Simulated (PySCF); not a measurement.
NMR shielding calculation, with input and output: SiP₂H₅Br

The run: NMR shielding calculation of SiP₂H₅Br, SMILES P[SiH](P)Br. Method and program: GIAO OPBE/pcSseg-1 NMR shielding, non-relativistic, gas phase (PySCF 2.14.0).

The run did not end well. The geometry comes from this level: GFN2-xTB.

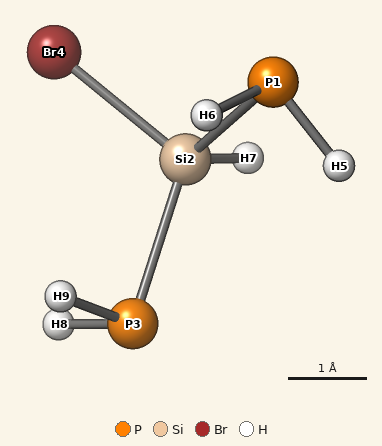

**Figure 1.** The structure as given in the input (ball-and-stick view, seen at a tilt; atoms are numbered from 1 in the order of the input). Bond lengths as drawn: Br–Si 2.24 Å, H–P 1.38 to 1.39 Å, H–Si 1.46 Å and P–Si 2.25 to 2.26 Å.

## Outcome

- outcome: not converged
- total energy: −2816.234184 hartree
- HOMO: −75.10 eV
- LUMO: −65.14 eV
- dipole moment: 530.97 D
- hardware: 1 CPU thread, shared host
- wall time: 31 s
- peak memory: 0.42 GiB

## Diagnosis

Some settings of this run were drawn to be unusual or wrong. The run did not converge. At least one of its steps failed, so the values that rest on that step are not results. Spin–orbit coupling is left out, which matters for the heavy atoms.

## Input
```
{"job": {"kind": "nmr", "xc": "OPBE", "basis": "pcSseg-1", "pop": false, "scf": {"diis": false, "max_cycle": 50}}, "charge": 0, "multiplicity": 1}
P      2.062548     0.438217     0.326811
Si    -0.110054     0.701862    -0.182386
P     -1.217360    -1.179834    -0.757894
Br    -1.027503     1.758362     1.568905
H      2.321672    -0.312032    -0.806532
H      1.871569    -0.691077     1.106805
H     -0.249481     1.683762    -1.257481
H     -2.475454    -0.648428    -0.531182
H     -1.162375    -1.744840     0.507775
```

The first line tells a small driver script what to run in PySCF; the rest is the geometry in Å.

Launched with:
```bash
OMP_NUM_THREADS=1 python <driver script> task.json out
```

## The program's output
```
final grid: 75712 points
cycle   1  E = -3549.7260394782  dE = -1.060e+00  |g| = 6.753e-01  |ddm| = 2.909e+00
cycle   2  E = -3549.7236563607  dE =  2.383e-03  |g| = 3.429e-01  |ddm| = 7.780e-01
cycle   3  E = -3549.6913189988  dE =  3.234e-02  |g| = 4.230e-01  |ddm| = 9.804e-01
cycle   4  E = -3549.5629274490  dE =  1.284e-01  |g| = 7.404e-01  |ddm| = 1.713e+00
cycle   5  E = -3549.2381519434  dE =  3.248e-01  |g| = 1.177e+00  |ddm| = 2.726e+00
cycle   6  E = -3547.5982425948  dE =  1.640e+00  |g| = 2.568e+00  |ddm| = 5.266e+00
cycle   7  E = -3543.4517985943  dE =  4.146e+00  |g| = 3.305e+00  |ddm| = 9.846e+00
cycle   8  E = -3519.8006772867  dE =  2.365e+01  |g| = 9.149e+00  |ddm| = 1.432e+01
cycle   9  E = -3461.7720947435  dE =  5.803e+01  |g| = 8.175e+00  |ddm| = 2.632e+01
cycle  10  E = -3374.3267592823  dE =  8.745e+01  |g| = 2.133e+01  |ddm| = 3.303e+01
cycle  11  E = -3314.9037181040  dE =  5.942e+01  |g| = 2.173e+01  |ddm| = 4.616e+01
cycle  12  E = -3350.1457750047  dE = -3.524e+01  |g| = 2.211e+01  |ddm| = 4.563e+01
cycle  13  E = -3170.1225862420  dE =  1.800e+02  |g| = 2.889e+01  |ddm| = 1.011e+02
cycle  14  E = -3296.7379339010  dE = -1.266e+02  |g| = 2.806e+01  |ddm| = 1.024e+02
cycle  15  E = -3160.2976514128  dE =  1.364e+02  |g| = 2.778e+01  |ddm| = 7.845e+01
cycle  16  E = -3132.1733879712  dE =  2.812e+01  |g| = 3.649e+01  |ddm| = 8.221e+01
cycle  17  E = -3146.2068056381  dE = -1.403e+01  |g| = 3.474e+01  |ddm| = 4.560e+01
cycle  18  E = -2815.7077286567  dE =  3.305e+02  |g| = 3.744e+01  |ddm| = 8.154e+01
cycle  19  E = -3060.6054013368  dE = -2.449e+02  |g| = 4.365e+01  |ddm| = 8.468e+01
cycle  20  E = -2816.2080967417  dE =  2.444e+02  |g| = 3.845e+01  |ddm| = 6.812e+01
cycle  21  E = -3060.0788674432  dE = -2.439e+02  |g| = 4.382e+01  |ddm| = 6.764e+01
cycle  22  E = -2816.2339840746  dE =  2.438e+02  |g| = 3.847e+01  |ddm| = 6.753e+01
cycle  23  E = -3060.0696267115  dE = -2.438e+02  |g| = 4.383e+01  |ddm| = 6.753e+01
cycle  24  E = -2816.2341831135  dE =  2.438e+02  |g| = 3.847e+01  |ddm| = 6.752e+01
cycle  25  E = -3060.0695467148  dE = -2.438e+02  |g| = 4.383e+01  |ddm| = 6.752e+01
cycle  26  E = -2816.2341843288  dE =  2.438e+02  |g| = 3.847e+01  |ddm| = 6.752e+01
cycle  27  E = -3060.0695456305  dE = -2.438e+02  |g| = 4.383e+01  |ddm| = 6.752e+01
cycle  28  E = -2816.2341843268  dE =  2.438e+02  |g| = 3.847e+01  |ddm| = 6.752e+01
cycle  29  E = -3060.0695456164  dE = -2.438e+02  |g| = 4.383e+01  |ddm| = 6.752e+01
cycle  30  E = -2816.2341843266  dE =  2.438e+02  |g| = 3.847e+01  |ddm| = 6.752e+01
cycle  31  E = -3060.0695456162  dE = -2.438e+02  |g| = 4.383e+01  |ddm| = 6.752e+01
cycle  32  E = -2816.2341843266  dE =  2.438e+02  |g| = 3.847e+01  |ddm| = 6.752e+01
cycle  33  E = -3060.0695456162  dE = -2.438e+02  |g| = 4.383e+01  |ddm| = 6.752e+01
cycle  34  E = -2816.2341843266  dE =  2.438e+02  |g| = 3.847e+01  |ddm| = 6.752e+01
cycle  35  E = -3060.0695456162  dE = -2.438e+02  |g| = 4.383e+01  |ddm| = 6.752e+01
cycle  36  E = -2816.2341843266  dE =  2.438e+02  |g| = 3.847e+01  |ddm| = 6.752e+01
cycle  37  E = -3060.0695456162  dE = -2.438e+02  |g| = 4.383e+01  |ddm| = 6.752e+01
cycle  38  E = -2816.2341843266  dE =  2.438e+02  |g| = 3.847e+01  |ddm| = 6.752e+01
cycle  39  E = -3060.0695456162  dE = -2.438e+02  |g| = 4.383e+01  |ddm| = 6.752e+01
cycle  40  E = -2816.2341843266  dE =  2.438e+02  |g| = 3.847e+01  |ddm| = 6.752e+01
cycle  41  E = -3060.0695456162  dE = -2.438e+02  |g| = 4.383e+01  |ddm| = 6.752e+01
cycle  42  E = -2816.2341843265  dE =  2.438e+02  |g| = 3.847e+01  |ddm| = 6.752e+01
cycle  43  E = -3060.0695456162  dE = -2.438e+02  |g| = 4.383e+01  |ddm| = 6.752e+01
cycle  44  E = -2816.2341843265  dE =  2.438e+02  |g| = 3.847e+01  |ddm| = 6.752e+01
cycle  45  E = -3060.0695456162  dE = -2.438e+02  |g| = 4.383e+01  |ddm| = 6.752e+01
cycle  46  E = -2816.2341843265  dE =  2.438e+02  |g| = 3.847e+01  |ddm| = 6.752e+01
cycle  47  E = -3060.0695456162  dE = -2.438e+02  |g| = 4.383e+01  |ddm| = 6.752e+01
cycle  48  E = -2816.2341843266  dE =  2.438e+02  |g| = 3.847e+01  |ddm| = 6.752e+01
cycle  49  E = -3060.0695456162  dE = -2.438e+02  |g| = 4.383e+01  |ddm| = 6.752e+01
cycle  50  E = -2816.2341843266  dE =  2.438e+02  |g| = 3.847e+01  |ddm| = 6.752e+01
SCF not converged, last energy = -2816.2341843266
```

Hardware used: one thread of Arm Neoverse V2. The machine was shared with other jobs.
